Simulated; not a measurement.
# Transmission: linear Si chain; one Si replaced by Li

The transmission of a linear Si chain; one Si replaced by Li, at zero bias (PBE). The grey steps count the channels that the perfect lead has open at each energy, the most that could pass. Where they leave the plot they lie above its upper end. Both spins are treated alike.

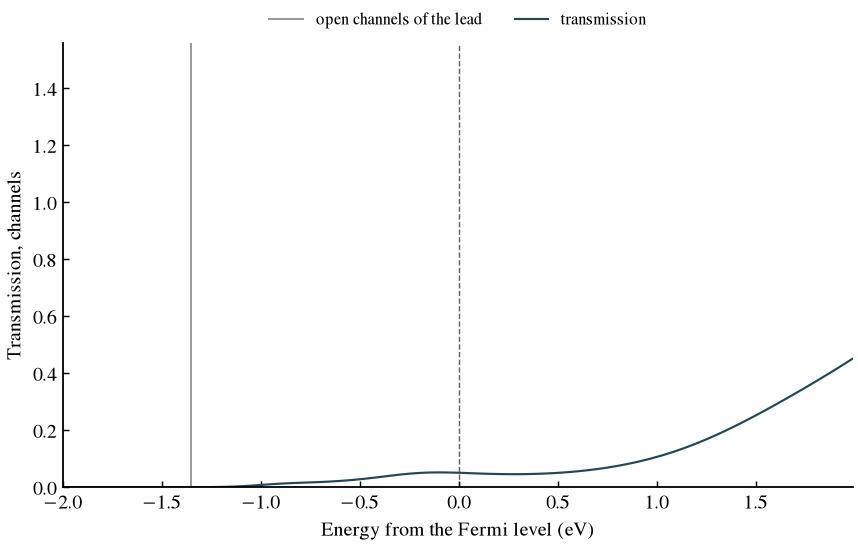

At the Fermi level the lead offers three channels for each spin, of which 0.0512 gets through. That makes a conductance of 0.0512 G₀ (G₀ = 2e²/h). The leads are straight, evenly spaced chains, which a free chain of such atoms needn't be.

Values given without a source come from calculations.

Measured cost: 11 s on 4 threads of AMD EPYC 9R45 (Zen 5), shared host (SCF, transmission and DOS, PBE, LiSi14, 15 atoms, k-mesh 1×1×4, cutoff 420 eV).
